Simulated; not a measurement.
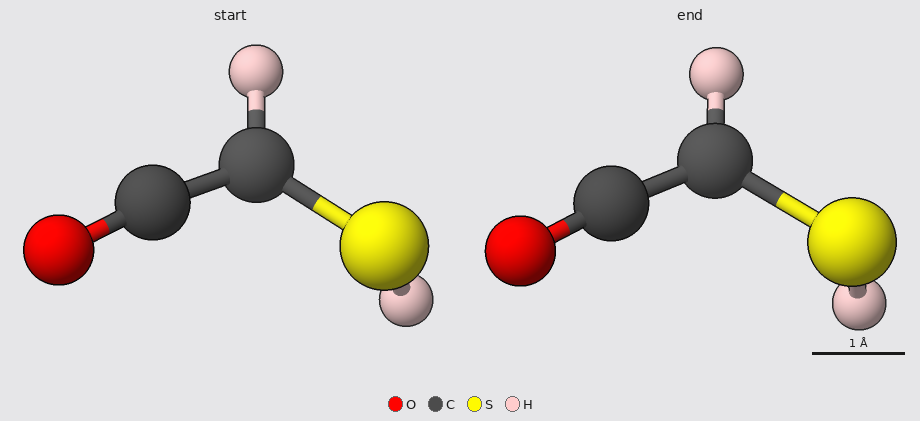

The structure of C$_{2}$H$_{2}$OS before (left) and after (right) a relaxation, at one scale.

Style: ball-and-stick. Shown at a tilt.

Method: RKS r2SCAN-D4/STO-3G.

The input:
```yaml
crystal:
  periodic: [false, false, false]
  atoms:
    - {symbol: O, position_ang: [-0.542898, -2.253981, 0.162241]}
    - {symbol: C, position_ang: [0.014250, -1.165993, 0.033101]}
    - {symbol: C, position_ang: [0.480867, 0.096883, 0.016466]}
    - {symbol: S, position_ang: [-0.453225, 1.235169, -0.828479]}
    - {symbol: H, position_ang: [1.559753, 0.285885, 0.400902]}
    - {symbol: H, position_ang: [-0.912363, 1.966962, 0.135440]}
basis:
  gaussian: {orbitals: STO-3G}
hamiltonian: {xc: r2scan, dispersion: d4}
relax: {f_tol: 0.05, max_steps: 5, max_displacement: 0.05}
```

Run as
```bash
dft run in.yaml --threads 2 --pin off --events-out ev --progress --plain --max-ram 3481MiB
```

Summarise the run.

Answer. The relaxation stopped without meeting its thresholds, so the last structure isn't shown to be converged. It used up its limit of 5 steps. Over 3 accepted moves (4 points after the start) the energy falls by 35.3 kJ/mol. Largest force component: 4.1 eV/Å at the start, 0.13 eV/Å at the end. The line search rejected the trial step at point 3 of the run, counted from 0. S4 moves most after the best rigid fit: 0.10 Å. Largest moves by element: S 0.10 Å, H 0.09 Å, C 0.06 Å, O 0.02 Å. Among the contacts that change: C3–S4 1.698 → 1.789 Å, S4–H6 1.294 → 1.372 Å, C3–H5 1.161 → 1.095 Å, C2–C3 1.346 → 1.332 Å. Among the angles between lasting bonds that change: C3–S4–H6 101.7° → 95.9°, O1–C2–C3 171.3° → 175.1°, S4–C3–H5 124.5° → 121.9°. Cost: 5.5 s on 2 threads of Arm Neoverse V1, with other jobs on the host.

Limits of the set-up: STO-3G is a minimal basis, so the numbers are rough.
